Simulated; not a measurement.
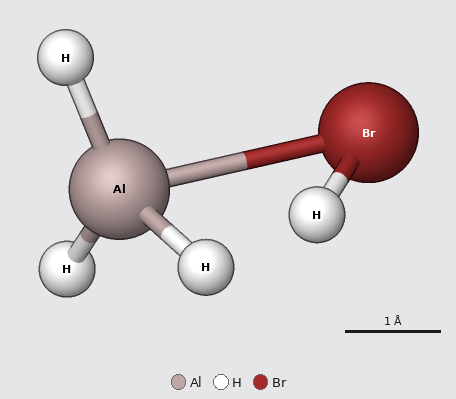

**Figure 1.** The input geometry (ball-and-stick view, seen at a tilt). Sticks mark near contacts. Bond lengths as drawn: Al–Br 2.79 Å, Al–H 1.58 to 1.63 Å and Br–H 1.51 Å.

# Molecular dynamics of AlH$_{4}$Br (part 1 of 4)

- system: AlH$_{4}$Br
- method: RKS B3LYP-D4/def2-SVP

It belongs to a series of runs on one base structure; here: dynamics from the highest image of the converged band.

Input:
```yaml
crystal:
  periodic: [false, false, false]
  atoms:
    - { symbol: Al, position_ang: [0.006847, -0.02133, 0.044488] }
    - { symbol: H, position_ang: [0.011276, 0.188957, 1.663781] }
    - { symbol: H, position_ang: [1.403551, 0.139114, -0.671686] }
    - { symbol: H, position_ang: [-1.405687, 0.061318, -0.653628] }
    - { symbol: Br, position_ang: [0.085736, -2.61991, 1.059262] }
    - { symbol: H, position_ang: [0.053978, -1.279848, 1.762483] }
basis:
  gaussian: { orbitals: def2-SVP }
hamiltonian:
  xc: b3lyp
  dispersion: d4
md:
  timestep: 0.5
  n_steps: 200
  ensemble: nve
  temperature: 100.0
  initial_velocities: maxwell_boltzmann
  seed: 7078
```

Command:
```bash
dft run input.yaml --threads 1 --pin off --max-ram 2048MiB --backend cpu --events-out ev --progress --plain --runs-dir out
```

What the program printed:
```
Engine: dft, aarch64-unknown-linux-gnu
Functional definition: B3LYP
  parameter a0 = 0.2
  parameter ax = 0.72
  parameter ac = 0.81
  exchange = (1 - a0 - ax)*slater_x + ax*b88_x + a0*exact_x
  correlation = (1 - ac)*vwn_rpa_c + ac*lyp_c
722 factors; integrals over basis functions are off by at most 3.8e-4 eV
mean field evaluation 1: about -76698.0465 eV, gradient 1.2e1 eV
mean field evaluation 2: about -76698.4876 eV, gradient 5.8e0 eV
mean field evaluation 4: about -76698.5887 eV, gradient 1.6e-1 eV
mean field evaluation 8: about -76698.5908 eV, gradient 2.2e-2 eV
mean field -76698.59084477 eV, -2818.6212253733 hartree, gradient 1.5e-5 eV, S^2 0.000000; 0 other end points of the search recorded, 0 dependent functions left out
the calculation of the forces begins
reference -76698.59108748 eV, -2818.6212342926 hartree; 26, 26 occupied and 44, 44 virtual orbitals, 722 factors
md step     0: t =     0.00 fs  T =   100.0 K  F+E_penalty+E_count = -76698.73703539 eV  E_kin = 0.051704 eV  conserved = -76698.68533139 eV  (22 SCF iters)
these checks for a lower state are left out or cut short: starts, cluster_reference, orbital_swaps, neighbouring_geometries, increment
722 factors; integrals over basis functions are off by at most 3.8e-4 eV
mean field evaluation 16: about -76698.5901 eV, gradient 3.3e-1 eV
mean field -76698.59041990 eV, -2818.6212097594 hartree, gradient 2.0e-5 eV, S^2 0.000000; 0 other end points of the search recorded, 0 dependent functions left out
the calculation of the forces begins
reference -76698.59066282 eV, -2818.6212186868 hartree; 26, 26 occupied and 44, 44 virtual orbitals, 722 factors
md step     1: t =     0.50 fs  T =    98.9 K  F+E_penalty+E_count = -76698.73648422 eV  E_kin = 0.051157 eV  conserved = -76698.68532742 eV  (20 SCF iters)
[... from here on the SCF iterations and repeated set-up lines of each step are left out, up to the last step ...]
md step     2: t =     1.00 fs  T =    95.8 K  F+E_penalty+E_count = -76698.73486856 eV  E_kin = 0.049552 eV  conserved = -76698.68531639 eV  (20 SCF iters)
md step     3: t =     1.50 fs  T =    91.0 K  F+E_penalty+E_count = -76698.73236265 eV  E_kin = 0.047063 eV  conserved = -76698.68530000 eV  (22 SCF iters)
md step     4: t =     2.00 fs  T =    85.0 K  F+E_penalty+E_count = -76698.72922653 eV  E_kin = 0.043946 eV  conserved = -76698.68528041 eV  (21 SCF iters)
md step     5: t =     2.50 fs  T =    78.4 K  F+E_penalty+E_count = -76698.72577180 eV  E_kin = 0.040512 eV  conserved = -76698.68526000 eV  (22 SCF iters)
md step     6: t =     3.00 fs  T =    71.7 K  F+E_penalty+E_count = -76698.72232422 eV  E_kin = 0.037083 eV  conserved = -76698.68524104 eV  (22 SCF iters)
md step     7: t =     3.50 fs  T =    65.7 K  F+E_penalty+E_count = -76698.71918755 eV  E_kin = 0.033962 eV  conserved = -76698.68522538 eV  (22 SCF iters)
md step     8: t =     4.00 fs  T =    60.7 K  F+E_penalty+E_count = -76698.71661251 eV  E_kin = 0.031398 eV  conserved = -76698.68521455 eV  (20 SCF iters)
md step     9: t =     4.50 fs  T =    57.2 K  F+E_penalty+E_count = -76698.71477226 eV  E_kin = 0.029563 eV  conserved = -76698.68520954 eV  (21 SCF iters)
md step    10: t =     5.00 fs  T =    55.2 K  F+E_penalty+E_count = -76698.71374680 eV  E_kin = 0.028536 eV  conserved = -76698.68521073 eV  (20 SCF iters)
md step    11: t =     5.50 fs  T =    54.7 K  F+E_penalty+E_count = -76698.71351678 eV  E_kin = 0.028299 eV  conserved = -76698.68521789 eV  (21 SCF iters)
md step    12: t =     6.00 fs  T =    55.6 K  F+E_penalty+E_count = -76698.71396716 eV  E_kin = 0.028737 eV  conserved = -76698.68523025 eV  (21 SCF iters)
md step    13: t =     6.50 fs  T =    57.4 K  F+E_penalty+E_count = -76698.71490027 eV  E_kin = 0.029654 eV  conserved = -76698.68524645 eV  (21 SCF iters)
md step    14: t =     7.00 fs  T =    59.6 K  F+E_penalty+E_count = -76698.71605762 eV  E_kin = 0.030793 eV  conserved = -76698.68526471 eV  (22 SCF iters)
md step    15: t =     7.50 fs  T =    61.6 K  F+E_penalty+E_count = -76698.71714903 eV  E_kin = 0.031866 eV  conserved = -76698.68528291 eV  (22 SCF iters)
md step    16: t =     8.00 fs  T =    63.0 K  F+E_penalty+E_count = -76698.71788675 eV  E_kin = 0.032588 eV  conserved = -76698.68529879 eV  (22 SCF iters)
md step    17: t =     8.50 fs  T =    63.3 K  F+E_penalty+E_count = -76698.71802184 eV  E_kin = 0.032712 eV  conserved = -76698.68531016 eV  (22 SCF iters)
md step    18: t =     9.00 fs  T =    62.0 K  F+E_penalty+E_count = -76698.71737871 eV  E_kin = 0.032063 eV  conserved = -76698.68531524 eV  (22 SCF iters)
md step    19: t =     9.50 fs  T =    59.1 K  F+E_penalty+E_count = -76698.71588334 eV  E_kin = 0.030571 eV  conserved = -76698.68531277 eV  (22 SCF iters)
md step    20: t =    10.00 fs  T =    54.7 K  F+E_penalty+E_count = -76698.71358097 eV  E_kin = 0.028278 eV  conserved = -76698.68530264 eV  (23 SCF iters)
md step    21: t =    10.50 fs  T =    49.0 K  F+E_penalty+E_count = -76698.71063847 eV  E_kin = 0.025353 eV  conserved = -76698.68528589 eV  (20 SCF iters)
md step    22: t =    11.00 fs  T =    42.7 K  F+E_penalty+E_count = -76698.70732897 eV  E_kin = 0.022064 eV  conserved = -76698.68526456 eV  (21 SCF iters)
md step    23: t =    11.50 fs  T =    36.3 K  F+E_penalty+E_count = -76698.70399893 eV  E_kin = 0.018758 eV  conserved = -76698.68524122 eV  (20 SCF iters)
md step    24: t =    12.00 fs  T =    30.6 K  F+E_penalty+E_count = -76698.70102208 eV  E_kin = 0.015803 eV  conserved = -76698.68521956 eV  (20 SCF iters)
md step    25: t =    12.50 fs  T =    26.2 K  F+E_penalty+E_count = -76698.69874369 eV  E_kin = 0.013541 eV  conserved = -76698.68520304 eV  (20 SCF iters)
md step    26: t =    13.00 fs  T =    23.7 K  F+E_penalty+E_count = -76698.69742683 eV  E_kin = 0.012232 eV  conserved = -76698.68519439 eV  (21 SCF iters)
md step    27: t =    13.50 fs  T =    23.2 K  F+E_penalty+E_count = -76698.69720937 eV  E_kin = 0.012014 eV  conserved = -76698.68519515 eV  (21 SCF iters)
md step    28: t =    14.00 fs  T =    24.9 K  F+E_penalty+E_count = -76698.69807995 eV  E_kin = 0.012875 eV  conserved = -76698.68520530 eV  (17 SCF iters)
md step    29: t =    14.50 fs  T =    28.3 K  F+E_penalty+E_count = -76698.69987863 eV  E_kin = 0.014655 eV  conserved = -76698.68522329 eV  (18 SCF iters)
md step    30: t =    15.00 fs  T =    33.0 K  F+E_penalty+E_count = -76698.70232174 eV  E_kin = 0.017076 eV  conserved = -76698.68524614 eV  (20 SCF iters)
md step    31: t =    15.50 fs  T =    38.2 K  F+E_penalty+E_count = -76698.70504679 eV  E_kin = 0.019777 eV  conserved = -76698.68527011 eV  (21 SCF iters)
md step    32: t =    16.00 fs  T =    43.3 K  F+E_penalty+E_count = -76698.70766976 eV  E_kin = 0.022378 eV  conserved = -76698.68529187 eV  (20 SCF iters)
md step    33: t =    16.50 fs  T =    47.5 K  F+E_penalty+E_count = -76698.70984214 eV  E_kin = 0.024534 eV  conserved = -76698.68530820 eV  (21 SCF iters)
md step    34: t =    17.00 fs  T =    50.3 K  F+E_penalty+E_count = -76698.71130097 eV  E_kin = 0.025984 eV  conserved = -76698.68531690 eV  (20 SCF iters)
md step    35: t =    17.50 fs  T =    51.4 K  F+E_penalty+E_count = -76698.71190281 eV  E_kin = 0.026586 eV  conserved = -76698.68531715 eV  (20 SCF iters)
md step    36: t =    18.00 fs  T =    50.9 K  F+E_penalty+E_count = -76698.71163765 eV  E_kin = 0.026328 eV  conserved = -76698.68530939 eV  (22 SCF iters)
md step    37: t =    18.50 fs  T =    49.0 K  F+E_penalty+E_count = -76698.71062319 eV  E_kin = 0.025328 eV  conserved = -76698.68529500 eV  (21 SCF iters)
md step    38: t =    19.00 fs  T =    46.0 K  F+E_penalty+E_count = -76698.70908252 eV  E_kin = 0.023806 eV  conserved = -76698.68527632 eV  (21 SCF iters)
md step    39: t =    19.50 fs  T =    42.7 K  F+E_penalty+E_count = -76698.70730897 eV  E_kin = 0.022053 eV  conserved = -76698.68525589 eV  (22 SCF iters)
md step    40: t =    20.00 fs  T =    39.4 K  F+E_penalty+E_count = -76698.70562530 eV  E_kin = 0.020389 eV  conserved = -76698.68523632 eV  (20 SCF iters)
md step    41: t =    20.50 fs  T =    37.0 K  F+E_penalty+E_count = -76698.70434173 eV  E_kin = 0.019122 eV  conserved = -76698.68521997 eV  (20 SCF iters)
md step    42: t =    21.00 fs  T =    35.8 K  F+E_penalty+E_count = -76698.70371795 eV  E_kin = 0.018509 eV  conserved = -76698.68520874 eV  (20 SCF iters)
md step    43: t =    21.50 fs  T =    36.2 K  F+E_penalty+E_count = -76698.70393270 eV  E_kin = 0.018729 eV  conserved = -76698.68520387 eV  (24 SCF iters)
md step    44: t =    22.00 fs  T =    38.4 K  F+E_penalty+E_count = -76698.70506335 eV  E_kin = 0.019857 eV  conserved = -76698.68520592 eV  (20 SCF iters)
md step    45: t =    22.50 fs  T =    42.3 K  F+E_penalty+E_count = -76698.70707695 eV  E_kin = 0.021862 eV  conserved = -76698.68521476 eV  (20 SCF iters)
md step    46: t =    23.00 fs  T =    47.6 K  F+E_penalty+E_count = -76698.70983291 eV  E_kin = 0.024604 eV  conserved = -76698.68522940 eV  (20 SCF iters)
md step    47: t =    23.50 fs  T =    53.9 K  F+E_penalty+E_count = -76698.71309799 eV  E_kin = 0.027850 eV  conserved = -76698.68524832 eV  (20 SCF iters)
md step    48: t =    24.00 fs  T =    60.5 K  F+E_penalty+E_count = -76698.71657137 eV  E_kin = 0.031302 eV  conserved = -76698.68526939 eV  (20 SCF iters)
md step    49: t =    24.50 fs  T =    67.0 K  F+E_penalty+E_count = -76698.71991929 eV  E_kin = 0.034629 eV  conserved = -76698.68529015 eV  (20 SCF iters)
md step    50: t =    25.00 fs  T =    72.5 K  F+E_penalty+E_count = -76698.72281562 eV  E_kin = 0.037508 eV  conserved = -76698.68530772 eV  (21 SCF iters)
md step    51: t =    25.50 fs  T =    76.7 K  F+E_penalty+E_count = -76698.72498572 eV  E_kin = 0.039666 eV  conserved = -76698.68531958 eV  (20 SCF iters)
md step    52: t =    26.00 fs  T =    79.2 K  F+E_penalty+E_count = -76698.72624733 eV  E_kin = 0.040924 eV  conserved = -76698.68532358 eV  (20 SCF iters)
md step    53: t =    26.50 fs  T =    79.7 K  F+E_penalty+E_count = -76698.72654354 eV  E_kin = 0.041225 eV  conserved = -76698.68531857 eV  (20 SCF iters)
md step    54: t =    27.00 fs  T =    78.6 K  F+E_penalty+E_count = -76698.72596061 eV  E_kin = 0.040656 eV  conserved = -76698.68530449 eV  (21 SCF iters)
md step    55: t =    27.50 fs  T =    76.3 K  F+E_penalty+E_count = -76698.72472624 eV  E_kin = 0.039443 eV  conserved = -76698.68528308 eV  (20 SCF iters)
md step    56: t =    28.00 fs  T =    73.4 K  F+E_penalty+E_count = -76698.72318355 eV  E_kin = 0.037926 eV  conserved = -76698.68525743 eV  (20 SCF iters)
md step    57: t =    28.50 fs  T =    70.6 K  F+E_penalty+E_count = -76698.72174227 eV  E_kin = 0.036511 eV  conserved = -76698.68523138 eV  (20 SCF iters)
md step    58: t =    29.00 fs  T =    68.9 K  F+E_penalty+E_count = -76698.72081422 eV  E_kin = 0.035605 eV  conserved = -76698.68520966 eV  (21 SCF iters)
md step    59: t =    29.50 fs  T =    68.7 K  F+E_penalty+E_count = -76698.72074125 eV  E_kin = 0.035545 eV  conserved = -76698.68519634 eV  (20 SCF iters)
md step    60: t =    30.00 fs  T =    70.7 K  F+E_penalty+E_count = -76698.72173175 eV  E_kin = 0.036538 eV  conserved = -76698.68519417 eV  (20 SCF iters)
md step    61: t =    30.50 fs  T =    74.7 K  F+E_penalty+E_count = -76698.72381873 eV  E_kin = 0.038615 eV  conserved = -76698.68520379 eV  (20 SCF iters)
md step    62: t =    31.00 fs  T =    80.5 K  F+E_penalty+E_count = -76698.72684990 eV  E_kin = 0.041626 eV  conserved = -76698.68522363 eV  (20 SCF iters)
md step    63: t =    31.50 fs  T =    87.5 K  F+E_penalty+E_count = -76698.73051278 eV  E_kin = 0.045263 eV  conserved = -76698.68525013 eV  (20 SCF iters)
md step    64: t =    32.00 fs  T =    95.0 K  F+E_penalty+E_count = -76698.73439003 eV  E_kin = 0.049111 eV  conserved = -76698.68527859 eV  (20 SCF iters)
md step    65: t =    32.50 fs  T =   102.0 K  F+E_penalty+E_count = -76698.73803313 eV  E_kin = 0.052729 eV  conserved = -76698.68530394 eV  (20 SCF iters)
md step    66: t =    33.00 fs  T =   107.8 K  F+E_penalty+E_count = -76698.74103979 eV  E_kin = 0.055717 eV  conserved = -76698.68532232 eV  (20 SCF iters)
md step    67: t =    33.50 fs  T =   111.8 K  F+E_penalty+E_count = -76698.74311848 eV  E_kin = 0.057787 eV  conserved = -76698.68533101 eV  (23 SCF iters)
md step    68: t =    34.00 fs  T =   113.7 K  F+E_penalty+E_count = -76698.74413102 eV  E_kin = 0.058802 eV  conserved = -76698.68532902 eV  (20 SCF iters)
md step    69: t =    34.50 fs  T =   113.7 K  F+E_penalty+E_count = -76698.74410684 eV  E_kin = 0.058790 eV  conserved = -76698.68531731 eV  (20 SCF iters)
md step    70: t =    35.00 fs  T =   112.0 K  F+E_penalty+E_count = -76698.74322903 eV  E_kin = 0.057931 eV  conserved = -76698.68529823 eV  (20 SCF iters)
md step    71: t =    35.50 fs  T =   109.3 K  F+E_penalty+E_count = -76698.74179760 eV  E_kin = 0.056523 eV  conserved = -76698.68527504 eV  (21 SCF iters)
md step    72: t =    36.00 fs  T =   106.2 K  F+E_penalty+E_count = -76698.74017815 eV  E_kin = 0.054927 eV  conserved = -76698.68525139 eV  (20 SCF iters)
md step    73: t =    36.50 fs  T =   103.5 K  F+E_penalty+E_count = -76698.73874457 eV  E_kin = 0.053514 eV  conserved = -76698.68523068 eV  (20 SCF iters)
md step    74: t =    37.00 fs  T =   101.8 K  F+E_penalty+E_count = -76698.73782473 eV  E_kin = 0.052609 eV  conserved = -76698.68521568 eV  (21 SCF iters)
md step    75: t =    37.50 fs  T =   101.4 K  F+E_penalty+E_count = -76698.73765631 eV  E_kin = 0.052448 eV  conserved = -76698.68520824 eV  (21 SCF iters)
md step    76: t =    38.00 fs  T =   102.8 K  F+E_penalty+E_count = -76698.73835771 eV  E_kin = 0.053149 eV  conserved = -76698.68520891 eV  (20 SCF iters)
md step    77: t =    38.50 fs  T =   105.8 K  F+E_penalty+E_count = -76698.73991812 eV  E_kin = 0.054701 eV  conserved = -76698.68521718 eV  (20 SCF iters)
md step    78: t =    39.00 fs  T =   110.2 K  F+E_penalty+E_count = -76698.74220625 eV  E_kin = 0.056975 eV  conserved = -76698.68523135 eV  (20 SCF iters)
md step    79: t =    39.50 fs  T =   115.6 K  F+E_penalty+E_count = -76698.74499717 eV  E_kin = 0.059748 eV  conserved = -76698.68524890 eV  (20 SCF iters)
md step    80: t =    40.00 fs  T =   121.4 K  F+E_penalty+E_count = -76698.74801248 eV  E_kin = 0.062746 eV  conserved = -76698.68526665 eV  (20 SCF iters)
md step    81: t =    40.50 fs  T =   127.0 K  F+E_penalty+E_count = -76698.75096849 eV  E_kin = 0.065687 eV  conserved = -76698.68528198 eV  (21 SCF iters)
md step    82: t =    41.00 fs  T =   132.2 K  F+E_penalty+E_count = -76698.75362163 eV  E_kin = 0.068329 eV  conserved = -76698.68529241 eV  (20 SCF iters)
md step    83: t =    41.50 fs  T =   136.4 K  F+E_penalty+E_count = -76698.75580580 eV  E_kin = 0.070509 eV  conserved = -76698.68529686 eV  (20 SCF iters)
md step    84: t =    42.00 fs  T =   139.6 K  F+E_penalty+E_count = -76698.75745057 eV  E_kin = 0.072156 eV  conserved = -76698.68529504 eV  (20 SCF iters)
md step    85: t =    42.50 fs  T =   141.8 K  F+E_penalty+E_count = -76698.75858068 eV  E_kin = 0.073292 eV  conserved = -76698.68528875 eV  (20 SCF iters)
md step    86: t =    43.00 fs  T =   143.1 K  F+E_penalty+E_count = -76698.75929324 eV  E_kin = 0.074013 eV  conserved = -76698.68528008 eV  (20 SCF iters)
md step    87: t =    43.50 fs  T =   144.0 K  F+E_penalty+E_count = -76698.75972483 eV  E_kin = 0.074454 eV  conserved = -76698.68527124 eV  (20 SCF iters)
md step    88: t =    44.00 fs  T =   144.6 K  F+E_penalty+E_count = -76698.76001664 eV  E_kin = 0.074753 eV  conserved = -76698.68526385 eV  (20 SCF iters)
md step    89: t =    44.50 fs  T =   145.1 K  F+E_penalty+E_count = -76698.76028900 eV  E_kin = 0.075030 eV  conserved = -76698.68525851 eV  (20 SCF iters)
md step    90: t =    45.00 fs  T =   145.8 K  F+E_penalty+E_count = -76698.76063175 eV  E_kin = 0.075377 eV  conserved = -76698.68525495 eV  (22 SCF iters)
md step    91: t =    45.50 fs  T =   146.7 K  F+E_penalty+E_count = -76698.76110929 eV  E_kin = 0.075857 eV  conserved = -76698.68525212 eV  (20 SCF iters)
md step    92: t =    46.00 fs  T =   148.0 K  F+E_penalty+E_count = -76698.76177547 eV  E_kin = 0.076526 eV  conserved = -76698.68524953 eV  (20 SCF iters)
md step    93: t =    46.50 fs  T =   149.8 K  F+E_penalty+E_count = -76698.76268558 eV  E_kin = 0.077440 eV  conserved = -76698.68524599 eV  (20 SCF iters)
md step    94: t =    47.00 fs  T =   152.1 K  F+E_penalty+E_count = -76698.76390437 eV  E_kin = 0.078662 eV  conserved = -76698.68524214 eV  (21 SCF iters)
md step    95: t =    47.50 fs  T =   155.2 K  F+E_penalty+E_count = -76698.76549946 eV  E_kin = 0.080260 eV  conserved = -76698.68523920 eV  (21 SCF iters)
md step    96: t =    48.00 fs  T =   159.2 K  F+E_penalty+E_count = -76698.76752631 eV  E_kin = 0.082288 eV  conserved = -76698.68523816 eV  (21 SCF iters)
md step    97: t =    48.50 fs  T =   164.0 K  F+E_penalty+E_count = -76698.77001065 eV  E_kin = 0.084771 eV  conserved = -76698.68524000 eV  (21 SCF iters)
md step    98: t =    49.00 fs  T =   169.6 K  F+E_penalty+E_count = -76698.77293254 eV  E_kin = 0.087687 eV  conserved = -76698.68524506 eV  (21 SCF iters)
md step    99: t =    49.50 fs  T =   175.9 K  F+E_penalty+E_count = -76698.77621856 eV  E_kin = 0.090965 eV  conserved = -76698.68525347 eV  (21 SCF iters)
md step   100: t =    50.00 fs  T =   182.7 K  F+E_penalty+E_count = -76698.77974205 eV  E_kin = 0.094478 eV  conserved = -76698.68526446 eV  (21 SCF iters)
md step   101: t =    50.50 fs  T =   189.7 K  F+E_penalty+E_count = -76698.78333360 eV  E_kin = 0.098057 eV  conserved = -76698.68527678 eV  (20 SCF iters)
md step   102: t =    51.00 fs  T =   196.3 K  F+E_penalty+E_count = -76698.78679875 eV  E_kin = 0.101510 eV  conserved = -76698.68528905 eV  (20 SCF iters)
md step   103: t =    51.50 fs  T =   202.4 K  F+E_penalty+E_count = -76698.78994072 eV  E_kin = 0.104641 eV  conserved = -76698.68529961 eV  (20 SCF iters)
md step   104: t =    52.00 fs  T =   207.5 K  F+E_penalty+E_count = -76698.79258678 eV  E_kin = 0.107280 eV  conserved = -76698.68530658 eV  (22 SCF iters)
md step   105: t =    52.50 fs  T =   211.4 K  F+E_penalty+E_count = -76698.79461703 eV  E_kin = 0.109308 eV  conserved = -76698.68530864 eV  (22 SCF iters)
md step   106: t =    53.00 fs  T =   214.1 K  F+E_penalty+E_count = -76698.79598997 eV  E_kin = 0.110686 eV  conserved = -76698.68530432 eV  (22 SCF iters)
md step   107: t =    53.50 fs  T =   215.6 K  F+E_penalty+E_count = -76698.79676419 eV  E_kin = 0.111471 eV  conserved = -76698.68529320 eV  (22 SCF iters)
```

Timing: the B3LYP-D4/def2-SVP dynamics run behind this (6 atoms in its input) took 6.2 min of wall time on one thread of Arm Neoverse V2, with a peak memory of 0.13 GiB. The host was shared, so the time is rough. The program was a development build.
